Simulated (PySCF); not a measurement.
# Spin–spin coupling calculation, with input and output: C4H3F

- system: C4H3F, SMILES FC=C1C=C1
- method: B3LYP/pcJ-0 indirect spin-spin coupling, non-relativistic, gas phase (PySCF 2.14.0)

The geometry comes from this level: PBE0-D3(BJ)/def2-SVP. Figures and captions count atoms from 1; the log counts them from 0 in places.

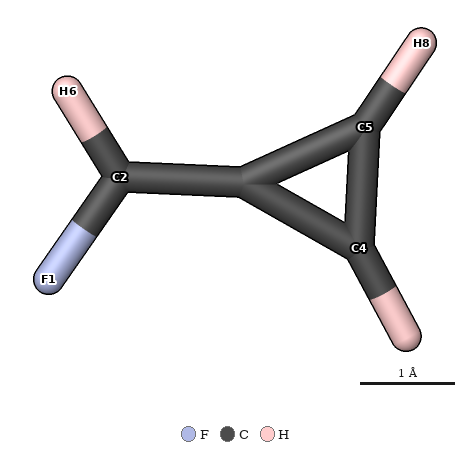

**Figure 1.** The structure (stick view, seen on its broad side; atoms are numbered from 1 in the order of the input). Bond lengths as drawn: C–C 1.32 to 1.44 Å, C–F 1.35 Å and C–H 1.09 Å.

**Results in brief**

| quantity | value |
| --- | --- |
| outcome | converged |
| total energy | −253.447831 hartree |
| HOMO | −5.76 eV |
| LUMO | −0.98 eV |
| dipole moment | 3.01 D |
| hardware | 1 CPU thread, shared host |
| wall time | 6.2 s |
| peak memory | 0.44 GiB |

**Input file**
```
{"job": {"kind": "j", "xc": "B3LYP", "basis": "pcJ-0"}, "charge": 0, "multiplicity": 1}
F      1.895199     0.864102     1.245044
C      1.094203    -0.172300     0.929596
C      0.088787    -0.042647     0.077728
C     -0.733251     0.717592    -0.833530
C     -1.033854    -0.553637    -0.669136
H      1.355849    -1.102592     1.436440
H     -0.941293     1.671595    -1.311130
H     -1.667135    -1.401916    -0.918597
```

The first line tells a small driver script what to run in PySCF; the rest is the geometry in Å.

Launched with:
```bash
OMP_NUM_THREADS=1 python <driver script> task.json out
```

**What the program printed**
```
coarse grid: 7296 points
cycle   1  E = -253.4511269392  dE =  6.307e-01  |g| = 4.534e-01  |ddm| = 3.214e+00
cycle   2  E = -253.4327738902  dE =  1.835e-02  |g| = 6.079e-01  |ddm| = 9.687e-01
cycle   3  E = -253.4878620919  dE = -5.509e-02  |g| = 6.321e-02  |ddm| = 5.224e-01
cycle   4  E = -253.4883684232  dE = -5.063e-04  |g| = 4.400e-02  |ddm| = 1.115e-01
cycle   5  E = -253.4888269133  dE = -4.585e-04  |g| = 1.233e-02  |ddm| = 5.187e-02
cycle   6  E = -253.4888650340  dE = -3.812e-05  |g| = 2.417e-03  |ddm| = 1.438e-02
cycle   7  E = -253.4888661653  dE = -1.131e-06  |g| = 1.157e-03  |ddm| = 3.292e-03
final grid: 72552 points
cycle   8  E = -253.4478285033  dE = -6.308e-05  |g| = 4.241e-03  |ddm| = 7.374e-03
cycle   9  E = -253.4478253624  dE =  3.141e-06  |g| = 4.517e-03  |ddm| = 7.538e-03
cycle  10  E = -253.4478298081  dE = -4.446e-06  |g| = 1.879e-03  |ddm| = 6.116e-03
cycle  11  E = -253.4478306904  dE = -8.823e-07  |g| = 3.228e-04  |ddm| = 1.906e-03
cycle  12  E = -253.4478307150  dE = -2.464e-08  |g| = 1.214e-04  |ddm| = 4.417e-04
cycle  13  E = -253.4478307180  dE = -2.998e-09  |g| = 1.060e-05  |ddm| = 1.152e-04
cycle  14  E = -253.4478307180  dE = -2.240e-11  |g| = 5.575e-06  |ddm| = 1.714e-05
```

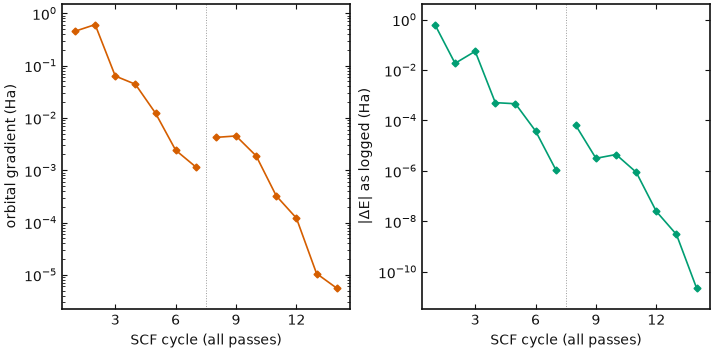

**Figure 2.** Convergence of the self-consistent field: orbital gradient and size of the energy change against the SCF cycle. The dotted line marks the change from a coarse to the final integration grid. The first 7 cycles use a coarse grid, the final grid takes over at cycle 8, and the field converges after 14 cycles in all.

```
converged SCF energy = -253.4478307180

Indirect spin-spin couplings (Hz)
  i      j    bonds     total        FC       PSO       DSO        SD
  0 F    1 C    1   -401.290  -406.465     3.279     0.823     1.074
  0 F    2 C    2      2.641    10.051   -20.061    -0.145    12.796
  0 F    3 C    3      7.161    -0.785     4.498    -0.142     3.590
  0 F    4 C    3     -5.380     2.906    -8.408    -0.368     0.490
  0 F    5 H    2     56.365    49.729     9.632    -1.591    -1.404
  0 F    6 H    4      6.912     5.493     1.844    -0.560     0.135
  0 F    7 H    4      0.828     2.448    -0.253    -1.341    -0.025
  1 C    2 C    1    107.424   110.426    -7.268     0.292     3.974
  1 C    3 C    2     -7.001    -5.609    -1.826    -0.087     0.520
  1 C    4 C    2     -1.670    -1.069    -1.103    -0.082     0.584
  1 C    5 H    1    193.750   192.474     0.046     1.118     0.112
  1 C    6 H    3     -1.489    -0.726    -0.278    -0.363    -0.122
  1 C    7 H    3     -3.207    -2.597    -0.177    -0.324    -0.110
  2 C    3 C    1     10.713    13.644    -2.144     0.199    -0.986
  2 C    4 C    1     12.889    15.846    -2.150     0.197    -1.004
  2 C    5 H    2     15.527    16.841    -0.854    -0.352    -0.109
  2 C    6 H    2     -0.711    -0.852     0.423    -0.599     0.318
  2 C    7 H    2     -0.287    -0.408     0.420    -0.607     0.308
  3 C    4 C    1     34.701    37.736    -7.781     0.150     4.596
  3 C    5 H    3      7.440     8.249    -0.287    -0.511    -0.012
  3 C    6 H    1    229.183   228.866    -0.898     0.784     0.431
  3 C    7 H    2     -5.025    -4.092    -0.135    -0.850     0.052
  4 C    5 H    3      1.674     1.822     0.056    -0.225     0.021
  4 C    6 H    2     -4.624    -3.729    -0.104    -0.851     0.059
  4 C    7 H    1    226.353   225.970    -0.819     0.775     0.426
  5 H    6 H    4     -0.155     0.732     0.884    -1.818     0.047
  5 H    7 H    4      1.900     2.303     0.362    -0.724    -0.041
  6 H    7 H    3     -0.464     0.922     1.339    -2.434    -0.290
```

Hardware used: one thread of Arm Neoverse V1. The machine was shared with other jobs.
